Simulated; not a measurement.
Single-point calculation of Mn$_{3}$Pb

- system: Mn$_{3}$Pb (Pm-3n, 8 atoms in the cell)
- method: DFT, PBE, plane waves, PAW, spin-polarised

The structure was made by swapping elements on the sites of another compound; it need not be a known phase. Figures and captions count atoms from 1; the log counts them from 0 in places.

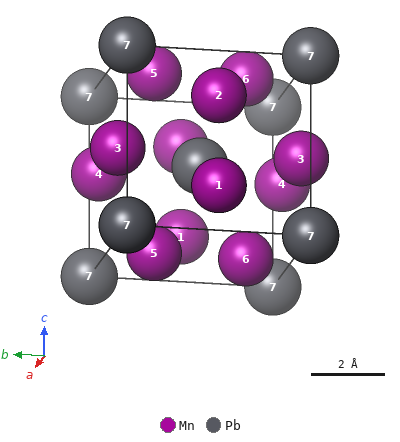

Fig. 1: The input geometry (spheres-only view of the cell of the calculation, seen at an oblique angle; atoms are numbered from 1 in the order of the input).

## The input
```yaml
crystal:
  lattice:
    - [5.1563004578, 0.0, 0.0]
    - [0.0, 5.1563004578, 0.0]
    - [0.0, 0.0, 5.1563004578]
  atoms:
    - { symbol: Mn, position: [0.0, 0.5, 0.25], spin: 3.9 }
    - { symbol: Mn, position: [0.0, 0.5, 0.75], spin: 3.9 }
    - { symbol: Mn, position: [0.25, 0.0, 0.5], spin: 3.9 }
    - { symbol: Mn, position: [0.75, 0.0, 0.5], spin: 3.9 }
    - { symbol: Mn, position: [0.5, 0.75, 0.0], spin: 3.9 }
    - { symbol: Mn, position: [0.5, 0.25, 0.0], spin: 3.9 }
    - { symbol: Pb, position: [0.0, 0.0, 0.0] }
    - { symbol: Pb, position: [0.5, 0.5, 0.5] }
basis:
  ecutwfc: 420
kpoints:
  mp_grid: { grid: [8, 8, 8] }
hamiltonian:
  xc: pbe
scf:
  occupations: { method: methfessel_paxton, width: 0.1 }
output:
  forces: true
  eigenvalues: true
  stress: true
magnetization:
  spin_polarized: true
```

Machine: 1 thread of Arm Neoverse V1, 24 GiB of memory available, shared host.

Launched with:
```bash
dft run input.yaml --threads 1 --pin off --max-ram 2560MiB --backend cpu --events-out ev --progress --plain --runs-dir out
```

## The program's output
```
Engine: dft, aarch64-unknown-linux-gnu
Pseudopotentials: kind: paw
Pseudopotential: Mn, paw, valence charge 15, recommended cutoff 420 eV (normal), Mn.paw
Pseudopotential: Pb, paw, valence charge 14, recommended cutoff 420 eV (normal), Pb.paw
Functional definition: PBE
  parameter kappa = 0.804
  parameter beta = 0.06672455060314922
  exchange = pbe_x(kappa = kappa, mu = beta*pi^2/3)
  correlation = pbe_c(beta = beta)
Crystal: 8 atoms, lattice volume = 137.093 Å³
Basis set: ecut = 420 eV, 2721 PW (Γ), exchange–correlation on 72×72×72 points (8 copies of the dense FFT grid, shifted against one another)
Bands: 85, of which v1, the nominal top of the filled ones, is band 59 counted from 1 (58 counted from 0)
Symmetry: 48 space group operations
Space group: Pm-3n (ITA 223), of the structure as read, at distance tolerance 5.2e-5 Å
Magnetic group: BNS 223.104 (UNI 1606), of the structure as read, at distance tolerance 5.2e-5 Å
k-points: 35 of 512
Non-local potential: Mn, projectors of the file, l = 0: 3, l = 1: 2, l = 2: 3, l = 3: 1
Non-local potential: Pb, projectors of the file, l = 0: 2, l = 1: 2, l = 2: 2, l = 3: 2
PAW form: soft (Blöchl's): semilocal exchange-correlation on the pseudo side does not see the compensation charge
PAW one-centre angular grid: Mn, 590 points (default); XC on 64 Gauss nodes
PAW one-centre angular grid: Pb, 590 points (default); XC on 64 Gauss nodes
Initial density: superposition of atomic densities (chi_scale 0.1, normalization cell, long waves kept (reshape's long-wave potential 0.00 eV rms))
Starting moments: Σ|m| = 23.4 μB on 6 of 8 sites
Initial wavefunctions: pseudopotential atomic-orbital guess
Functional: x = pbe(κ = 0.804, μ = 0.2195149727645171), c = pbe(β = 0.06672455060314922)
SCF iter   1: F=—  HF=-47199.450911 eV  |F-HF|=—  |Δ(HF+E_count)|=         —  Δρ=5.04e-2 (↑5.04e-2 ↓4.11e-2)  dr2=1.41e1  dr2_m=2.48e-1  M=21.693 μB ∫|m|=22.287 μB  β_m=0.30  ethr=3.10e-3  ⟨swp⟩=5.8  Hψ=22591  notcnv=0  defer=88
Mixer restart at iter 1: flushing history
preconditioner: auto → Kerker (q_TF=auto, 2.661 Å⁻¹)  [metal: Δε(μ)=0.010 eV  Ē_g=9.920 eV  σ=0.100 eV  W_gap=0.06  n_scr=32 (ndim 8)  ℏωp=26.5 eV  f_vac=0.000  D(μ)=5.07/eV (n_scr^D=32)]
spin=Collinear: Kerker preconditioning applied to the charge; magnetization (m = ρ↑ − ρ↓) channel mixes plain (no charge-response kernel on spin).
SCF iter   2: F=—  HF=-47200.942773 eV  |F-HF|=—  |Δ(HF+E_count)|=    1.49e0  Δρ=3.02e-2 (↑2.34e-2 ↓3.02e-2)  dr2=6.55e0  dr2_m=1.14e-1  M=21.300 μB ∫|m|=21.937 μB  β_m=0.49  ethr=3.10e-3  ⟨swp⟩=3.4  Hψ=10637  notcnv=0  defer=695
SCF iter   3: F=—  HF=-47201.853966 eV  |F-HF|=—  |Δ(HF+E_count)|=   9.11e-1  Δρ=1.35e-2 (↑9.24e-3 ↓1.35e-2)  dr2=1.47e0  dr2_m=2.43e-2  M=20.991 μB ∫|m|=21.728 μB  β_m=0.63  ethr=3.10e-3  ⟨swp⟩=3.0  Hψ=10670  notcnv=0  defer=695
SCF iter   4: F=—  HF=-47201.438136 eV  |F-HF|=—  |Δ(HF+E_count)|=   4.16e-1  Δρ=7.14e-3 (↑7.14e-3 ↓4.83e-3)  dr2=9.84e-2  dr2_m=5.22e-3  M=20.856 μB ∫|m|=21.644 μB  β_m=0.72  ethr=1.24e-3  ⟨swp⟩=3.1  Hψ=10360  notcnv=0  defer=682
SCF iter   5: F=—  HF=-47201.537171 eV  |F-HF|=—  |Δ(HF+E_count)|=         —  Δρ=2.87e-3 (↑1.60e-3 ↓2.87e-3)  dr2=1.79e-2  dr2_m=1.08e-3  M=20.981 μB ∫|m|=21.752 μB  β_m=0.72  ethr=8.34e-5  ⟨swp⟩=2.6  Hψ=10308  notcnv=0  defer=682
Mixer restart at iter 5: flushing history
SCF iter   6: F=—  HF=-47201.551376 eV  |F-HF|=—  |Δ(HF+E_count)|=   1.42e-2  Δρ=1.59e-3 (↑1.34e-3 ↓1.59e-3)  dr2=1.42e-3  dr2_m=2.31e-3  M=21.046 μB ∫|m|=21.817 μB  β_m=0.86  ethr=1.52e-5  ⟨swp⟩=2.4  Hψ=9508  notcnv=0  defer=682
SCF iter   7: F=—  HF=-47201.552369 eV  |F-HF|=—  |Δ(HF+E_count)|=   9.92e-4  Δρ=8.25e-4 (↑4.54e-4 ↓8.25e-4)  dr2=1.96e-3  dr2_m=6.89e-5  M=21.054 μB ∫|m|=21.824 μB  β_m=0.93  ethr=1.20e-6  ⟨swp⟩=2.0  Hψ=8580  notcnv=0  defer=682
SCF iter   8: F=—  HF=-47201.552477 eV  |F-HF|=—  |Δ(HF+E_count)|=   1.09e-4  Δρ=6.67e-4 (↑6.67e-4 ↓2.18e-4)  dr2=5.76e-4  dr2_m=7.44e-5  M=21.086 μB ∫|m|=21.857 μB  β_m=0.97  ethr=1.20e-6  ⟨swp⟩=2.0  Hψ=10129  notcnv=0  defer=682
SCF iter   9: F=—  HF=-47201.552449 eV  |F-HF|=—  |Δ(HF+E_count)|=   2.83e-5  Δρ=1.97e-4 (↑1.97e-4 ↓5.67e-5)  dr2=4.23e-5  dr2_m=8.08e-6  M=21.079 μB ∫|m|=21.850 μB  β_m=0.98  ethr=4.88e-7  ⟨swp⟩=2.0  Hψ=7180  notcnv=0  defer=682
SCF iter  10: F=—  HF=-47201.537184 eV  |F-HF|=—  |Δ(HF+E_count)|=         —  Δρ=2.64e-4 (↑1.58e-4 ↓2.64e-4)  dr2=3.93e-5  dr2_m=4.84e-5  M=21.094 μB ∫|m|=21.863 μB  β_m=0.98  ethr=3.59e-8  ⟨swp⟩=2.5  Hψ=9387  notcnv=0  defer=682
Mixer restart at iter 10: flushing history
iteration 10: the input's own smearing fills from here on; a Gaussian of 0.1 eV has filled iterations ahead of it
SCF iter  11: F=—  HF=-47201.537197 eV  |F-HF|=—  |Δ(HF+E_count)|=   1.38e-5  S|Δr|=    0.00e0  Δρ=1.73e-4 (↑1.73e-4 ↓5.40e-5)  dr2=1.80e-5  dr2_m=1.32e-5  M=21.100 μB ∫|m|=21.870 μB  β_m=0.99  ethr=3.33e-8  ⟨swp⟩=2.2  Hψ=7530  notcnv=0  defer=682
SCF iter  12: F=—  HF=-47201.537206 eV  |F-HF|=—  |Δ(HF+E_count)|=   8.19e-6  S|Δr|=    0.00e0  Δρ=1.06e-4 (↑1.06e-4 ↓9.16e-5)  dr2=4.01e-5  dr2_m=3.31e-7  M=21.102 μB ∫|m|=21.872 μB  β_m=0.81  ethr=1.53e-8  ⟨swp⟩=2.0  Hψ=9491  notcnv=0  defer=682
SCF iter  13: F=—  HF=-47201.537197 eV  |F-HF|=—  |Δ(HF+E_count)|=   9.09e-6  S|Δr|=    0.00e0  Δρ=1.26e-5 (↑1.26e-5 ↓7.77e-6)  dr2=1.70e-7  dr2_m=8.77e-8  M=21.103 μB ∫|m|=21.873 μB  β_m=0.86  ethr=1.53e-8  ⟨swp⟩=2.0  Hψ=9035  notcnv=0  defer=682
SCF iter  14: F=-47201.537197 eV  HF=-47201.537197 eV  |F-HF|=9.97e-10  |Δ(HF+E_count)|=   4.32e-8  S|Δr|=    0.00e0  Δρ=2.91e-6 (↑1.72e-6 ↓2.91e-6)  dr2=1.85e-8  dr2_m=2.61e-9  M=21.104 μB ∫|m|=21.874 μB  ethr=8.47e-11  ⟨swp⟩=12.4  Hψ=31748  notcnv=0
SCF 1 converged in 14 iterations: F = -47201.537197 eV  dr2 = 1.85e-8
  greatest PAW one-centre occupation: 1.002 electrons in one spin orbital (limit 2), on the Mn atom at site 1 (counted from 0), in its partial waves of l = 1
```

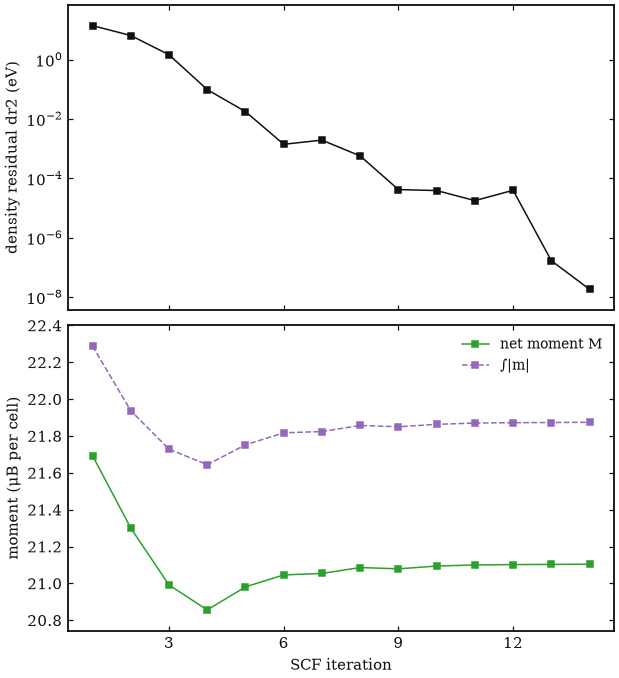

Fig. 2: Convergence of the self-consistent field: density residual dr2 and magnetic moment against the SCF iteration. The residual comes down, with one marked jump up, by a factor of about 2, at step 12. The net moment goes from 21.7 to 21.1 μB per cell.

```
WARN: an SCF from antiferromagnetic starting moments (-3.90, 3.90, 3.90, -3.90, -3.90, 3.90, 0.00, 0.00 Bohr magnetons, atom by atom) was not made, by what the run has read of turns of its moments that order reads lower: the deck asks for what bars it, or types moments that do (magnetization.spin_polarized, in the input reference, names some of the keys), or the run goes by scf.lower_state_search: light, the default, which as a rule tries one only behind a close that has lost an order of both signs, or on which an open d or half-filled 4f shell of a PAW file has lost a moment that was set nearer to Hund's than to what is left; or, under a Hubbard U, one that names an f shell that the input leaves bare beside given moments, or a larger moment for a shell of low spin that is given one. standard, with a start from the atoms, tries one behind each close (in a relaxation, ahead of its steps or at their end). To set out from that order, type those moments (crystal.atoms[].spin; where shells were raised to Hund's moment, beside crystal.symmetry.detect: false) under scf.lower_state_search: light. The bands of the close that named these starting moments, or of the one ahead of a search that led to it (under cold or Methfessel-Paxton smearing those of the Gaussian ahead of it) read a cost of -60.73 meV for the turn to them, carried on from a small turn (-60.73 by the pairs of d shells alone)
this state was not tested for a lower state beside it, because cold or Methfessel-Paxton smearing, or corrected tetrahedra, fill the levels in a way that the test cannot read (fill_not_monotonic; see scf.lower_state_search)
SCF converged after 14 iterations
Magnetization: 21.1036 μB (69.5518 up, 48.4482 down)
Absolute magnetization: 21.9045 μB (∫|ρ↑−ρ↓|, with the PAW one-centre terms)
Spin contamination: 0.4530 ħ² per cell (⟨S²⟩ above its minimum at these occupations)
Per-site moments (μB) at R_I (Å): [(3.4065517052580123, 1.0634869694212499), (3.406551705258014, 1.0634869694212499), (3.4065517052580145, 1.0634869694212499), (3.406551705258015, 1.0634869694212499), (3.406551705258013, 1.0634869694212499), (3.406551705258014, 1.0634869694212499), (-0.08518760710476184, 1.1890145784055774), (-0.0851876071047626, 1.1890145784055774)]
Free energy (F): -47201.537197 eV
Harris-Foulkes:  -47201.537197 eV  (|F-HF|=9.97e-10)
Internal energy: -47201.536405 eV  (E = F + TS)
E sigma→0 (E₀):  -47201.536999 eV
Entropy (-TS):   -0.000791 eV (-0.099 meV/atom)
Fermi energy:    14.449455 eV
--- Per-component energies (eV) ---
  E_band       = -1422.540152
  E_kinetic    = 2404.869593
  E_local      = -13674.276119  (includes V_loc(G=0)·N_el)
  E_nonlocal   = 2193.303997
  E_hartree    = 5653.312373
  E_xc         = -1112.278337
  E_vxc        = -1123.858755  (∫ρ·V_xc dr)
  E_paw        = -28653.415862  (= ΣΔE_a)
  E_vpaw       = -2529.206380  (= ΣTr[D̂ρ^β])
  E_aug_tail   = 0.000046  (compensation charges beyond the density's cutoff)
  E_ewald      = -14013.052096
  E_smearing   = -0.000791  (= −TS)
  E_closure    = 0.000000  (closes the sum)
  Σ components = -47201.537197   (vs F -47201.537197, Δ=0.00e0)
--- Forces (eV/Å), atoms counted from 1 ---
  atom   1  Mn     0.00000000    -0.00000000     0.00000000
  atom   2  Mn     0.00000000    -0.00000000    -0.00000000
  atom   3  Mn     0.00000000    -0.00000000     0.00000000
  atom   4  Mn     0.00000000     0.00000000     0.00000000
  atom   5  Mn     0.00000000    -0.00000000     0.00000000
  atom   6  Mn    -0.00000000     0.00000000     0.00000000
  atom   7  Pb     0.00000000     0.00000000    -0.00000000
  atom   8  Pb     0.00000000     0.00000000    -0.00000000
  max |Σ_I F_I| component: 9.25e-18 eV/Å
--- Stress (GPa, compression-positive) ---
        0.039199       0.000000       0.000000
       -0.000000       0.039199      -0.000000
        0.000000      -0.000000       0.039199
  P = ⅓ Tr σ = 0.0392 GPa (0.392 kbar)
--- Band table (eV; the first three rows and the last of 70) ---
  k-point 0 ↑: bands = ["-66.1441", "-66.1382", "-66.1382", "-66.1094", "-66.1094", "-66.1094", "-34.9973", "-34.9973", "-34.9973", "-34.9601", "-34.9601", "-34.9601", "-34.9572", "-34.9572", "-34.9572", "-34.9464", "-34.9464", "-34.9464", "-34.8677", "-34.8677", "-34.8523", "-34.5986", "-34.5986", "-34.5986", "-2.3553", "-2.3553", "-2.3281", "-2.3281", "-2.3226", "-2.3226", "-2.3226", "-2.2789", "-2.2789", "-2.2789", "3.5918", "5.5736", "10.3171", "10.3171", "10.3171", "10.7825", "10.7825", "10.8295", "10.8295", "10.8295", "11.1795", "11.3193", "11.3193", "11.3193", "11.5280", "11.9792", "11.9792", "11.9792", "12.1884", "12.1884", "12.9019", "12.9019", "12.9019", "13.1057", "13.1057", "13.4735", "13.4735", "13.4735", "13.4858", "13.4858", "13.4858", "13.9014", "14.5519", "14.5519", "14.5746", "14.5746", "14.5746", "15.2666", "17.5062", "17.5062", "17.5062", "19.2724", "19.2724", "19.6836", "19.6836", "19.6836", "20.8243", "20.8243", "20.8243", "22.6255", "23.7897"]
  k-point 1 ↑: bands = ["-66.1436", "-66.1384", "-66.1374", "-66.1106", "-66.1094", "-66.1094", "-34.9969", "-34.9969", "-34.9960", "-34.9622", "-34.9622", "-34.9617", "-34.9568", "-34.9549", "-34.9549", "-34.9470", "-34.9470", "-34.9468", "-34.8671", "-34.8627", "-34.8476", "-34.6088", "-34.5986", "-34.5986", "-2.3538", "-2.3536", "-2.3287", "-2.3283", "-2.3219", "-2.3219", "-2.3210", "-2.2815", "-2.2815", "-2.2806", "3.6691", "5.5236", "10.0732", "10.3411", "10.3411", "10.5114", "10.8484", "10.8484", "10.8841", "10.9698", "11.2812", "11.3331", "11.3331", "11.3408", "11.5509", "11.9727", "12.0133", "12.0133", "12.2028", "12.2036", "12.8961", "12.8987", "12.8987", "13.0760", "13.0873", "13.4553", "13.4553", "13.4760", "13.4760", "13.4886", "13.4944", "13.8096", "14.1342", "14.4473", "14.5485", "14.5485", "15.2190", "15.3765", "17.1730", "17.1730", "17.5765", "18.6423", "19.7482", "19.7482", "19.7630", "19.7762", "21.3281", "21.3281", "21.6839", "22.0214", "23.0985"]
  k-point 2 ↑: bands = ["-66.1425", "-66.1388", "-66.1347", "-66.1139", "-66.1094", "-66.1094", "-34.9961", "-34.9961", "-34.9924", "-34.9662", "-34.9643", "-34.9643", "-34.9556", "-34.9524", "-34.9524", "-34.9482", "-34.9482", "-34.9480", "-34.8656", "-34.8597", "-34.8230", "-34.6376", "-34.5986", "-34.5986", "-2.3500", "-2.3491", "-2.3305", "-2.3292", "-2.3198", "-2.3198", "-2.3165", "-2.2883", "-2.2883", "-2.2856", "3.8933", "5.3565", "9.6730", "10.1043", "10.3839", "10.3839", "10.9133", "10.9133", "11.1047", "11.2356", "11.3800", "11.3872", "11.3963", "11.3963", "11.6154", "11.9480", "12.0525", "12.0525", "12.2113", "12.2165", "12.8421", "12.8997", "12.8997", "13.0153", "13.0425", "13.4265", "13.4265", "13.4718", "13.4718", "13.5086", "13.5135", "13.5164", "13.9649", "14.0924", "14.4394", "14.4394", "15.3685", "16.3543", "16.5804", "16.5804", "17.8253", "18.0688", "19.9243", "19.9243", "20.0476", "20.9494", "20.9543", "22.1489", "22.1489", "22.4788", "22.4789"]
  k-point 34 ↓: bands = ["-62.3835", "-62.3835", "-62.3835", "-62.3835", "-62.3835", "-62.3835", "-31.2496", "-31.2496", "-31.2313", "-31.2313", "-31.2313", "-31.2313", "-31.2313", "-31.2313", "-31.2104", "-31.2104", "-31.2104", "-31.2104", "-31.2031", "-31.2031", "-31.2031", "-31.2031", "-31.2031", "-31.2031", "-2.3471", "-2.3471", "-2.3471", "-2.3471", "-2.3400", "-2.3400", "-2.3400", "-2.3400", "-2.3400", "-2.3400", "5.2852", "5.2852", "10.5378", "10.5378", "10.5378", "10.5378", "10.5378", "10.5378", "14.2851", "14.2851", "14.2851", "14.2851", "14.2851", "14.2851", "14.9466", "14.9466", "14.9466", "14.9466", "14.9466", "14.9466", "15.3665", "15.3665", "15.3665", "15.3665", "16.3351", "16.3351", "16.3351", "16.3351", "16.3351", "16.3351", "16.7280", "16.7280", "16.7280", "16.7280", "16.7280", "16.7280", "16.8241", "16.8241", "21.2113", "21.2113", "22.9378", "22.9378", "22.9378", "22.9378", "22.9378", "22.9378", "24.5771", "24.5771", "24.5771", "24.5771", "24.9430"]
```

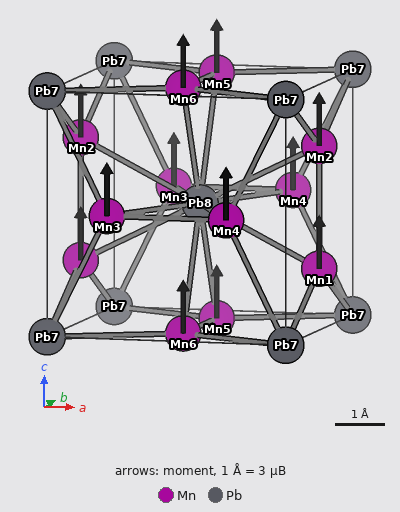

Fig. 3: Magnetic moments of the sites as black arrows (ball-and-stick view of the cell of the calculation, seen slightly off an axis; atoms are numbered from 1 in the order of the input); small moments hardly show. The run is collinear, so the axis drawn is arbitrary. Site moments: all 6 Mn atoms (3.41 μB); Pb7, Pb8 (−0.09 μB). They are counted near the atoms and needn't add up to the moment of the cell.

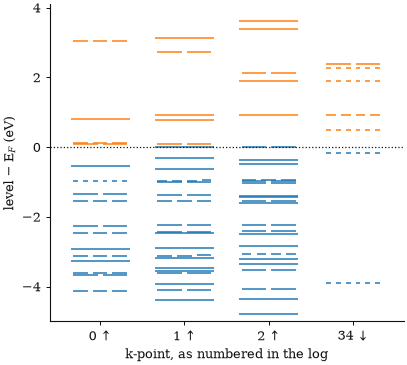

Fig. 4: Kohn–Sham levels near the Fermi level (dotted) at the few k-points that the log prints; levels within 0.02 eV of each other stand side by side. The system is metallic on the full mesh.

## Summary

| quantity | value |
| --- | --- |
| outcome | converged |
| space group (tolerance 0.01 Å) | Pm-3n (223) |
| electrons treated | 118 |
| free energy | −47201.5372 eV |
| Fermi energy | 14.449 eV |
| gap on the k-point mesh | none (metallic) |
| net moment of the cell | 21.10 μB |
| integrated absolute moment | 21.90 μB |
| pressure | 0.04 GPa |
| largest force (length of the vector) | under 0.001 eV/Å |
| wall time | 1.7 min |
| peak memory | 0.84 GiB |

## Remarks

Settings chosen away from the usual ones: scf.occupations.method set to methfessel_paxton (from gaussian). The electronic state found may not be the lowest one. The program warns: another magnetic order may lie lower; the state was not tested for a lower one. Spin–orbit coupling is left out, which matters for Pb.
